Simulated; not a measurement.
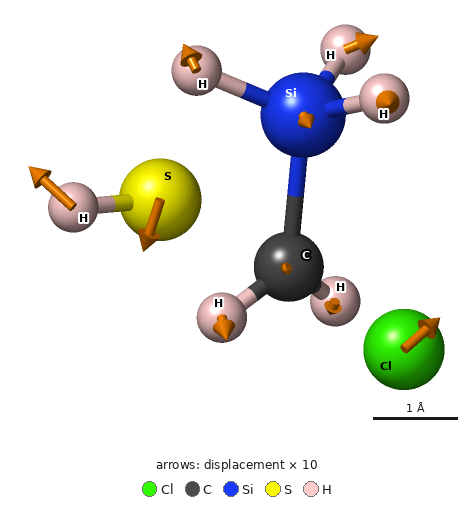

A constrained relaxation of CH$_{6}$ClSSi (charge −1). The starting structure is drawn; orange arrows show the displacements, 10 times their true length. The two geometries are superimposed by the best rigid fit.

A ball-and-stick model, seen at a tilt.

The reaction that was planned forms C2–S4 and breaks Cl1–C2 (atoms numbered from 1 in input order).

Method: RKS PBE0-D4/def2-SVPD.

Input file:
```yaml
crystal:
  periodic: [false, false, false]
  atoms:
    - {symbol: Cl, position_ang: [-1.133200, -1.781600, -1.760300]}
    - {symbol: C, position_ang: [-0.781300, -0.319400, -0.143000]}
    - {symbol: Si, position_ang: [0.960400, 0.274600, -0.500900]}
    - {symbol: S, position_ang: [-0.649700, 1.161900, 1.678700]}
    - {symbol: H, position_ang: [-1.630600, 0.247100, -0.472500]}
    - {symbol: H, position_ang: [-0.981500, -1.091000, 0.574200]}
    - {symbol: H, position_ang: [0.980000, 1.714200, -0.766200]}
    - {symbol: H, position_ang: [1.870000, -0.093300, 0.591500]}
    - {symbol: H, position_ang: [1.518500, -0.364500, -1.703600]}
    - {symbol: H, position_ang: [-0.152600, 0.251900, 2.502100]}
basis:
  gaussian: {orbitals: def2-SVPD}
total_charge: -1
hamiltonian: {xc: pbe0, dispersion: d4}
relax: {f_tol: 0.04, max_steps: 150, escape_saddle: false, constraints: [{distance: [1, 3]}, {distance: [0, 1]}]}
```

Run as
```bash
dft run in.yaml --threads 8 --pin off --events-out ev --progress --plain --max-ram 19148MiB
```

What happened in the run?

Answer. Over 3 accepted moves (4 points after the start) the energy falls by 1.19 kcal/mol. Largest force component left free by the constraints: 0.66 eV/Å at the start, 0.037 eV/Å at the end. The line search rejected the trial step at point 2 of the run, counted from 0. The largest move after the best rigid fit is that of H10, 0.075 Å. By element the largest moves are H 0.075 Å, S 0.070 Å, Cl 0.064 Å, Si 0.024 Å, C 0.013 Å. Some distances before and after: Si3–S4 2.851 → 2.912 Å, Cl1–Si3 3.193 → 3.146 Å, Si3–H7 1.464 → 1.495 Å, Si3–H8 1.468 → 1.497 Å. Cost: 9.5 s on 8 threads of Arm Neoverse V2, with other jobs on the host.
